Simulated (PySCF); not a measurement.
# C5H12OSi (SMILES CO[C@H]1CCC[SiH2]1): what the fields show

The calculation's input:

```
{"job": {"kind": "uv", "xc": "B3LYP", "basis": "def2-SVPD", "dynamic": true, "nstates": 6, "ntriplets": 0}, "charge": 0, "multiplicity": 1}
C      2.868879    -0.608085     0.099742
O      1.632695    -1.187876     0.385715
C      0.576567    -0.272221     0.504410
C      0.140810     0.399095    -0.810563
C     -1.286290     0.921052    -0.637449
C     -2.173758    -0.217205    -0.103167
Si    -1.033488    -1.117116     1.116584
H      3.626683    -1.404066     0.122936
H      3.144637     0.161126     0.849091
H      2.897467    -0.133127    -0.899450
H      0.847214     0.526125     1.231000
H      0.825645     1.204306    -1.123613
H      0.162961    -0.371263    -1.602555
H     -1.279610     1.754642     0.087601
H     -1.673937     1.339832    -1.580127
H     -3.118694     0.145682     0.327240
H     -2.437651    -0.908194    -0.921448
H     -1.002388    -2.600103     0.944918
H     -1.327798    -0.805992     2.550170
```

Command:

```sh
OMP_NUM_THREADS=1 python probes_run.py task.json out
```

Geometry: PBE0-D3(BJ)/def2-SVP.

The calculation used PySCF 2.14.0, B3LYP/def2-SVPD, SCF density, gas phase.

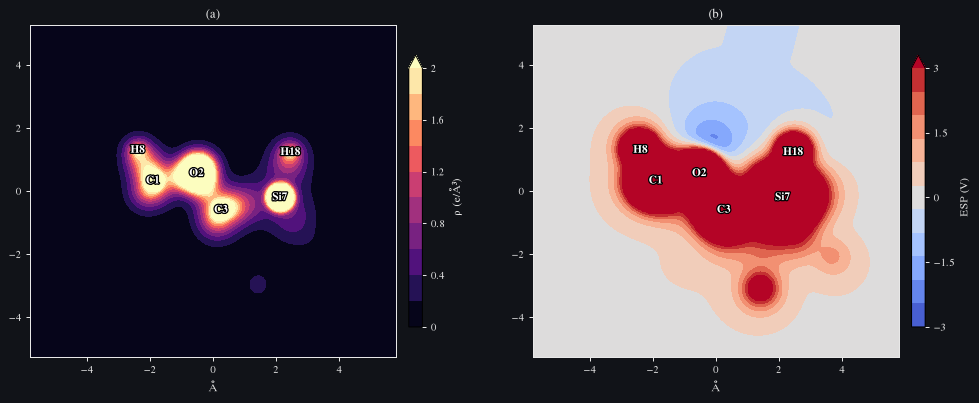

Figure 1. (a) electron density; (b) electrostatic potential on the plane of atoms C1, O2 and C3.

Question: What does the map show?

Answer: The plane passes through C, O, Si and H nuclei. C–O (1.40 Å): ρ at the midpoint is about 2.1 e/Å³, with its minimum of 1.8 e/Å³ about 0.5 Å from C. C–Si (1.92 Å): ρ at the midpoint is about 0.94 e/Å³. C–H (1.10 Å): ρ is about 2 e/Å³ halfway. Si–H (1.49 Å): the density is about 0.76 e/Å³ at the midpoint. In this plane, outside the dense part of the molecule, the potential is most negative (−2.0 V) near O2.

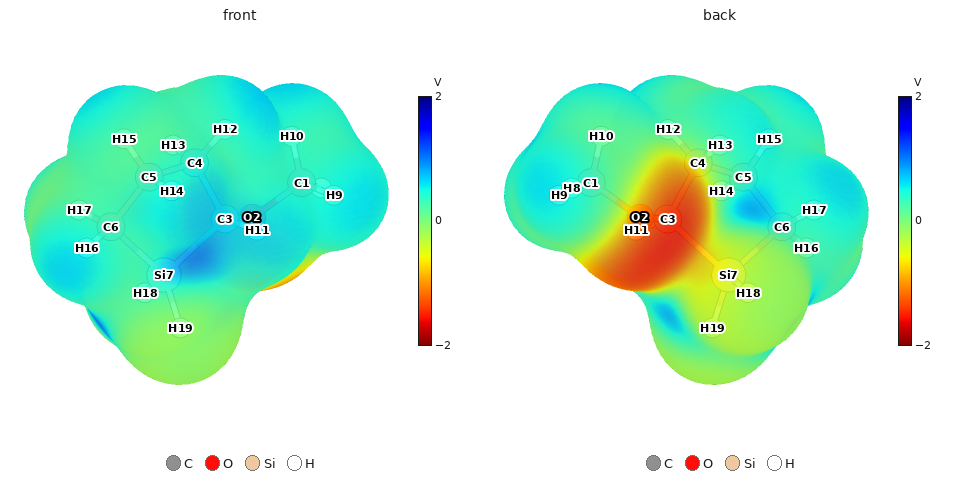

Figure 2. The molecular electrostatic potential painted on the density surface at 0.002 e/bohr³, seen from the front and from behind; the colour scale runs from red (negative) to blue (positive).

Question: Describe the electrostatic potential map.

Answer: The most negative region (about −1.5 V, or −35 kcal/mol for a unit charge) lies over O2, the most positive (about +0.9 V, or +21 kcal/mol for a unit charge) over Si7. O2 is a likely acceptor of a hydrogen bond.

Question: How polar is the molecule by this calculation?

Answer: Its dipole moment is 1.67 D.

The TDDFT B3LYP/def2-SVPD run behind this (19 atoms in its input) took 1.8 min of wall time on one thread of Arm Neoverse N1, with a peak memory of 1.1 GiB. The host was shared with other jobs.
